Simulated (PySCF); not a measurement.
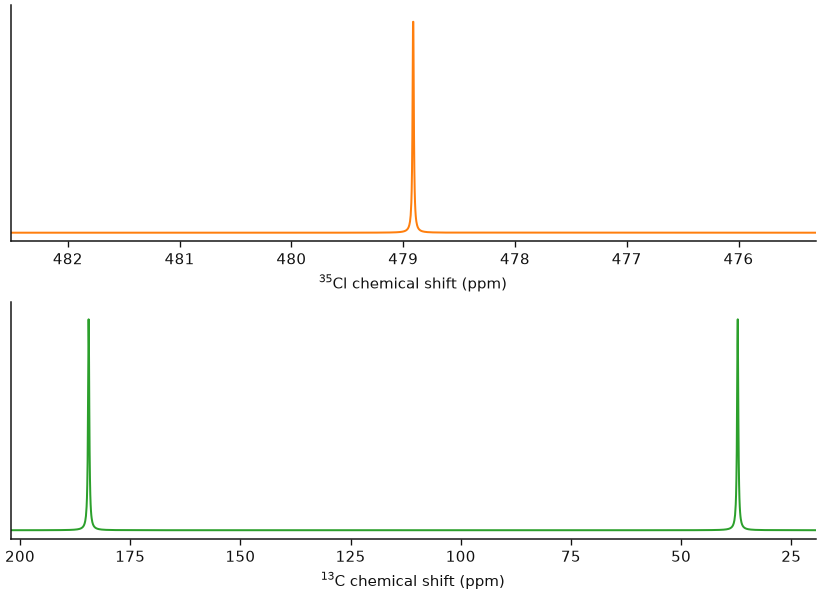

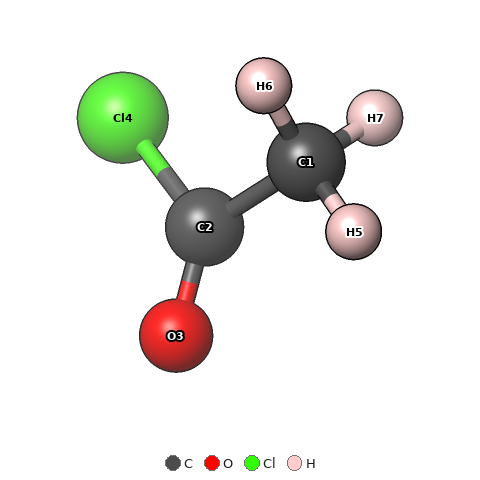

Spectrum and numbered structure of C₂H₃ClO (acetyl chloride), SMILES CC(=O)Cl. GIAO shifts, PBE0/pcSseg-1 (IEF-PCM water), PySCF, at a PBE0-D3(BJ)/def2-SVP geometry (no frequency check), against HCl for ³⁵Cl and TMS for ¹³C computed at the same level (Cl: the usual scale starts at aqueous chloride instead). fully decoupled, line heights follow the number of nuclei, widths are arbitrary (no quadrupolar broadening); values of one conformer, averaged over methyl-type rotors and exact or near symmetry.

Where does the ³⁵Cl line lie?

At 478.9 ppm (Cl4).

Which atoms give which ¹³C line?

```
δ (ppm)  nuclei  atoms
  184.4       1     C2
   37.2       1     C1
```

The PBE0/pcSseg-1 NMR shielding run behind this (7 atoms in its input) took 2.8 s (wall time) on one thread of AMD EPYC 7R43, with a peak memory of 0.49 GiB. The host was shared, so the time is rough.
